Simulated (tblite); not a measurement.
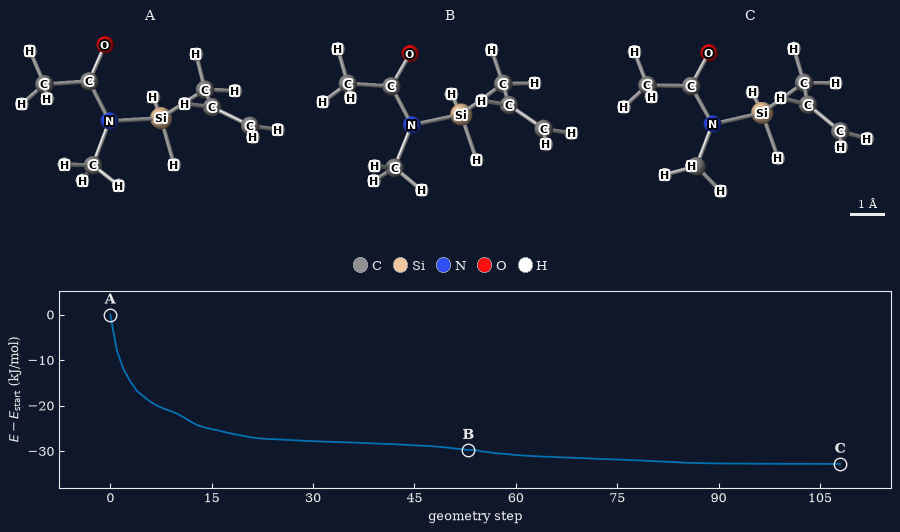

Frames of a relaxation of C₆H₁₃NOSi, marked on the history of the run. The picture is a ball-and-stick view, seen at a tilt.

The calculation used GFN2-xTB geometry optimisation, gas phase in tblite. 

Question: What happens along the run?

Answer: After 108 geometry steps the energy has fallen by 32.8 kJ/mol. An H atom moves most after the best rigid fit: 1.01 Å. By element the largest moves are H 1.01 Å, O 0.45 Å, C 0.35 Å, Si 0.16 Å, N 0.13 Å. Some distances before and after: O–Si 2.946 → 2.503 Å, C–N 1.383 → 1.339 Å, C–C 1.353 → 1.322 Å, C–Si 1.881 → 1.909 Å. Bond angles that change, for instance: Si–N–C 115.9° → 128.1°, Si–N–C 116.5° → 108.0°, N–C–O 124.8° → 116.4°. Among other motions, groups turn about C–N by about 45°. The run took 1 s on 1 thread of Arm Neoverse V1, with other jobs on the host. From step 0 to 53: O and H atoms move most (0.45 Å), energy −29.7 kJ/mol. From step 53 to 108: an H atom moves most (0.57 Å), energy −3.06 kJ/mol.
